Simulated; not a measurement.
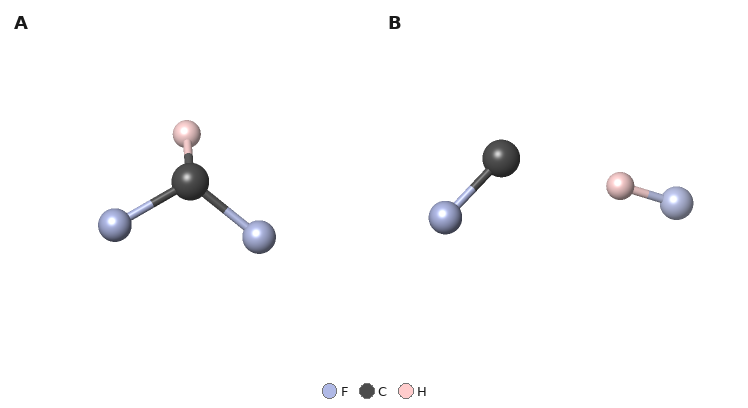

2 stationary structures of one formula. Charge 0, doublet. Geometries: PBE0-D4/def2-TZVP. Electronic energies: UHF-CCSD(T) (frozen core)/def2-TZVPP, without zero-point energy. No frequency run is at hand to confirm each as a minimum.

Which structure is the most stable?

A is lowest (Cs); B lies 49.6 kcal/mol above it (Cs).

Give E(B) − E(A) in kcal/mol at these levels too: UHF-CCSD(T) (frozen core)/def2-TZVPP; r2SCAN-D4/def2-TZVPP; PBE0-D4/def2-TZVP; PBE0-D4/def2-TZVPP; B3LYP-D4/def2-TZVPP; PBE-D4/def2-TZVPP; ωB97M-V/def2-TZVPP.

```
                               level  E(B) − E(A) (kcal/mol)
UHF-CCSD(T) (frozen core)/def2-TZVPP                   +49.6
                r2SCAN-D4/def2-TZVPP                   +58.0
                   PBE0-D4/def2-TZVP                   +57.9
                  PBE0-D4/def2-TZVPP                   +56.9
                 B3LYP-D4/def2-TZVPP                   +52.3
                   PBE-D4/def2-TZVPP                   +56.0
                  ωB97M-V/def2-TZVPP                   +51.7
```

Timing: 14 timed runs behind this (inputs of 4 atoms) took 1 to 28 s of wall time each (median 3.2 s), on 2 threads of Arm Neoverse V2. For example: PBE-D4/def2-TZVPP (2 runs), 1 to 2 s each; CCSD(T)/def2-TZVPP (2 runs), 19 to 22 s each. Each time covers all that its run computed. The hosts were shared, and the program was a development build.
